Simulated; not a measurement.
# The band structure of 2H-WSSe 3 layers, 3R (AB)

2H-WSSe 3 layers, 3R (AB); a = 3.220 Å in the plane. The bands below were taken from a PBE calculation by the program (a plane-wave cutoff of 420 eV and 18 × 18 × 1 k-points). Zero is the top of the valence band.

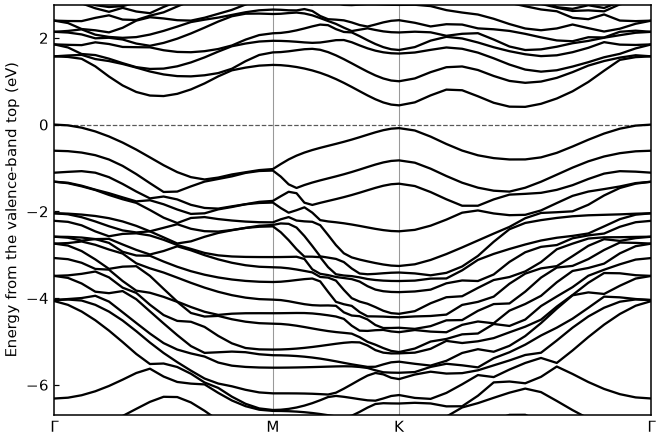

On the lines shown, the highest filled state is at Γ, the lowest empty one between Γ and K (about 50 % of the way from Γ). That makes an indirect gap of 0.41 eV. Vertical transitions start at 0.53 eV, at K. Spin–orbit coupling is left out.

Cost of the run (SCF, bands and DOS, PBE-D3(BJ), WSeS, 9 atoms, k-mesh 18×18×1, cutoff 420 eV): 47 s of wall time on 4 threads of Arm Neoverse V1, shared host.
